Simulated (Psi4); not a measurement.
**wB97X-V/cc-pVDZ run of C3H7N (azetidine)**

Aim: the energy change on altering one bond length of C3H7N (azetidine) at wB97X-V/cc-pVDZ, from 2 runs. 

The results are computed with Psi4 1.11.

1 further run of the same task is left out (set aside as unsound or not needed).

### Step 1. Starting point

C3H7N: 11 atoms, total charge 0, spin state singlet. SMILES: `C1CNC1`. The shape is that of a PBE0-D4/def2-TZVP optimisation.

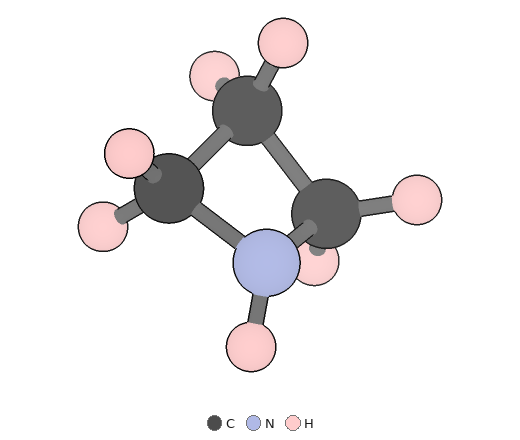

Viewed from a chosen angle; carbon dark grey, nitrogen light blue, hydrogen pink.

### Step 2. A single-point energy at wB97X-V/cc-pVDZ

input.json

```json
{
  "schema_name": "qcschema_input",
  "schema_version": 1,
  "molecule": {
    "schema_name": "qcschema_molecule",
    "schema_version": 2,
    "symbols": ["C", "C", "N", "C", "H", "H", "H", "H", "H", "H", "H"],
    "geometry": [-1.31411555, 0.89915059, -0.94102692, -1.12312093, -0.6230994, 1.52413971, 1.22437245, -1.75965628, 0.5596046, 1.5165808, 0.33134458, -1.25012942, -2.45785339, -0.06120823, -2.35968211, -1.88789309, 2.87077744, -0.8086516, -0.85084919, 0.61520034, 3.1684849, -2.6288547, -1.97172134, 1.94927139, 2.63664038, -1.96873557, 1.83142807, 2.69089441, 1.89579215, -0.55382204, 2.194161, -0.22786318, -3.11961658],
    "molecular_charge": 0,
    "molecular_multiplicity": 1,
    "fix_symmetry": "c1"
  },
  "driver": "energy",
  "model": {
    "method": "wb97x-v",
    "basis": "cc-pVDZ"
  },
  "keywords": {
    "reference": "rks",
    "puream": true,
    "e_convergence": 1e-09,
    "d_convergence": 1e-08,
    "scf_type": "pk",
    "dft_radial_points": 99,
    "dft_spherical_points": 590
  }
}
```

On the command line:

```
$ psi4 --qcschema input.json -n 1 --memory 2200MB
```

stdout:

```text
[...]
  Running in c1 symmetry.
[...]
  Nuclear repulsion =  129.351746502784465
[...]
  Multiplicity = 1
[...]
  Nalpha       = 16
  Nbeta        = 16
[...]
    Number of basis functions: 91
[...]
   @RKS iter   1:  -173.04880149076209   -1.79157e-01   5.77086e-03 DIIS/ADIIS
[...]
   @RKS iter  11:  -173.19828583057341   -2.10321e-11   7.49931e-09 DIIS
[...]
    Orbital Energies [Eh]
    ---------------------
    Doubly Occupied:
       1A    -14.394763     2A    -10.298293     3A    -10.298289
       4A    -10.275581     5A     -1.060373     6A     -0.842929
       7A     -0.795920     8A     -0.672906     9A     -0.625452
      10A     -0.591405    11A     -0.503907    12A     -0.486714
      13A     -0.464753    14A     -0.430825    15A     -0.417624
      16A     -0.320392
[...]
  @RKS Final Energy:  -173.19828583057341
   => Energetics <=
    Nuclear Repulsion Energy =            129.3517465027844651
    One-Electron Energy =                -488.4958694764854954
    Two-Electron Energy =                 203.4625705617365270
    DFT Exchange-Correlation Energy =     -17.6406956151679104
    Empirical Dispersion Energy =           0.0000000000000000
    VV10 Nonlocal Energy =                  0.1239621965589954
    Total Energy =                       -173.1982858305734112
[...]
 Multipole Moments:
 ------------------------------------------------------------------------------------
     Multipole            Electronic (a.u.)      Nuclear  (a.u.)        Total (a.u.)
 ------------------------------------------------------------------------------------
 L = 1.  Multiply by 2.5417464519 to convert [e a0] to [Debye]
 Dipole X            :          0.5836669           -0.5048609            0.0788060
 Dipole Y            :         -1.1660469            1.5592607            0.3932138
 Dipole Z            :          0.1542039            0.0560613            0.2102651
 Magnitude           :                                                    0.4528122
[...]
```

The result, in JSON:

```text
{
 "driver": "energy",
 "model": {
  "method": "wb97x-v",
  "basis": "cc-pVDZ"
 },
 "success": true,
 "return_result": -173.1982858305734,
 "properties": {
  "calcinfo_nbasis": 91,
  "calcinfo_nmo": 91,
  "calcinfo_nalpha": 16,
  "calcinfo_nbeta": 16,
  "calcinfo_natom": 11,
  "nuclear_repulsion_energy": 129.35174650278447,
  "return_energy": -173.1982858305734,
  "scf_one_electron_energy": -488.4958694764855,
  "scf_two_electron_energy": 203.46257056173653,
  "scf_vv10_energy": 0.12396219655899537,
  "scf_xc_energy": -17.64069561516791,
  "scf_dipole_moment": [0.07880595635800436, 0.3932138107014358, 0.21026514393429424],
  "scf_total_energy": -173.1982858305734,
  "scf_iterations": 11
 }
}
```

It took 2.7 min on 1 thread of Intel Xeon 6975P-C (Granite Rapids), shared host; peak memory 1.2 GiB.

### Step 3. The distorted shape at the same level

c3h7n.xyz

```xyz
11
C3H7N
C     -0.575906     0.582836    -0.531708
C     -0.474836    -0.222704     0.772802
N      0.767404    -0.824144     0.262392
C      0.922034     0.282366    -0.695278
H     -1.181146     0.074636    -1.282428
H     -0.879536     1.626176    -0.461658
H     -0.330756     0.432576     1.642952
H     -1.391130    -1.043390     1.031510
H      1.514744    -0.934784     0.935412
H      1.543454     1.110236    -0.326808
H      1.280594    -0.013554    -1.684568
```

run.py

```python
import numpy as np
from ase.calculators.psi4 import Psi4
from ase.io import read

atoms = read('c3h7n.xyz')
calc = Psi4(atoms=atoms, method='wb97x-v', basis='cc-pVDZ', memory='2200MB', num_threads=1, charge=0, multiplicity=1, label='calc', reference='rks')
calc.psi4.set_options({'puream': True, 'e_convergence': 1e-09, 'd_convergence': 1e-08, 'scf_type': 'pk', 'dft_radial_points': 99, 'dft_spherical_points': 590})
atoms.calc = calc

print(f'energy: {atoms.get_potential_energy():.6f} eV')
```

On the command line:

```
$ python run.py
```

calc.dat:

```text
[...]
  Running in c1 symmetry.
[...]
  Nuclear repulsion =  128.694824966498686
[...]
  Multiplicity = 1
[...]
  Nalpha       = 16
  Nbeta        = 16
[...]
    Number of basis functions: 91
[...]
   @RKS iter   1:  -173.03544225819920   -2.37940e-01   5.80555e-03 ADIIS/DIIS
[...]
   @RKS iter  12:  -173.18777175462805   -1.96110e-12   4.67396e-09 DIIS
[...]
    Orbital Energies [Eh]
    ---------------------
    Doubly Occupied:
       1A    -14.398027     2A    -10.314485     3A    -10.300533
       4A    -10.277683     5A     -1.062604     6A     -0.844793
       7A     -0.790214     8A     -0.670293     9A     -0.627104
      10A     -0.581922    11A     -0.505238    12A     -0.482919
      13A     -0.464937    14A     -0.432749    15A     -0.413018
      16A     -0.321149
[...]
  @RKS Final Energy:  -173.18777175462805
   => Energetics <=
    Nuclear Repulsion Energy =            128.6948249664986861
    One-Electron Energy =                -487.1720252067839283
    Two-Electron Energy =                 202.7654901861790790
    DFT Exchange-Correlation Energy =     -17.5999350469786933
    Empirical Dispersion Energy =           0.0000000000000000
    VV10 Nonlocal Energy =                  0.1238733464567911
    Total Energy =                       -173.1877717546280451
[...]
 Multipole Moments:
 ------------------------------------------------------------------------------------
     Multipole            Electronic (a.u.)      Nuclear  (a.u.)        Total (a.u.)
 ------------------------------------------------------------------------------------
 L = 1.  Multiply by 2.5417464519 to convert [e a0] to [Debye]
 Dipole X            :          0.7463383           -0.6030384            0.1432999
 Dipole Y            :         -1.0339835            1.4713271            0.4373437
 Dipole Z            :          0.0904370            0.0837807            0.1742178
 Magnitude           :                                                    0.4920937
[...]
```

On the terminal:

```text
energy: -4712.679312 eV
```

Wall time 2.9 min (1 thread of Intel Xeon 6975P-C (Granite Rapids), shared host); peak memory 1.2 GiB.

### Step 4. Summary of results

Level: wB97X-V/cc-pVDZ.

| quantity | value |
| --- | --- |
| first shape: total energy | -173.19829 Eh |
| first shape: dipole moment | 1.15 D |
| first shape: HOMO energy | -8.72 eV |
| first shape: LUMO energy | 3.96 eV |
| first shape: HOMO–LUMO gap | 12.68 eV |
| distorted shape: total energy | -173.18777 Eh |
| distorted shape: dipole moment | 1.25 D |
| distorted shape: HOMO energy | -8.74 eV |
| distorted shape: LUMO energy | 3.88 eV |
| distorted shape: HOMO–LUMO gap | 12.62 eV |
| energy change with the C2–H8 bond stretched from 1.093 to 1.257 Å | 0.286 eV |

**Reading.** With the C2–H8 bond stretched from 1.093 to 1.257 Å the energy rises by 0.29 eV (6.6 kcal/mol). The first shape isn't relaxed at this level, so the change isn't measured from a minimum.
